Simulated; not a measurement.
# Short-range order in amorphous 92HfO₂–8La₂O₃ (mol %)

Amorphous 92HfO₂–8La₂O₃ (mol %) at 8.73 g/cm³. 79 atoms were melted at 5000 K with the pair potential of Pedone and co-workers (2006) and cooled to 300 K at 50 K/ps; then Hf took the place of Zr and La took the place of Nd. After that cell and atoms were relaxed with PBE, which took the density from 8.03 to 8.73 g/cm³. g(r) compares the number of pairs at each distance with that of a uniform spread of atoms; distances are smeared by 0.07 Å. Other pairs aren't drawn.

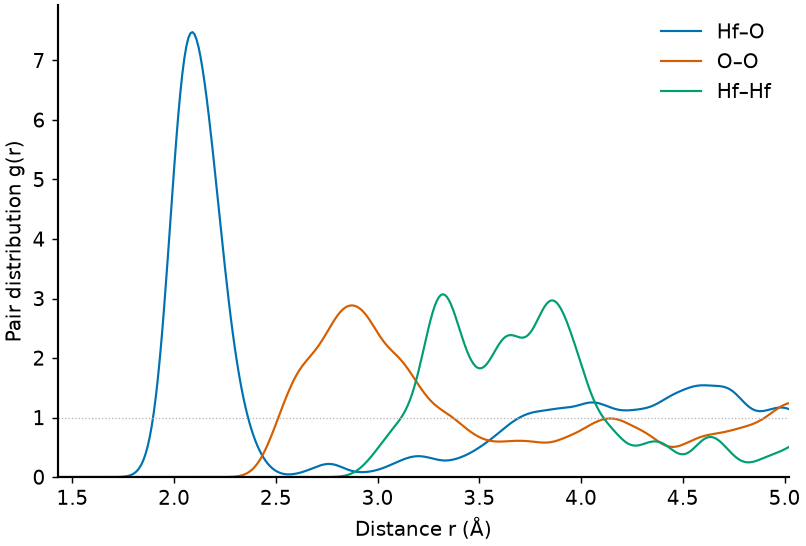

The Hf–O bonds average 2.13 Å, with a spread of 0.10 Å. Any cutoff between 2.45 and 2.66 Å counts the same neighbours: 6.13 for each Hf atom on average. Beyond 5.0 Å, half the width of the box, the cell's own copies would show.

Values given without a source come from calculations.

Cost of the run (cell relaxation, PBE, La4Hf23O52, 79 atoms, k-mesh 1×1×1, cutoff 420 eV): 7.1 min of wall time on 4 threads of Arm Neoverse V2, shared host.
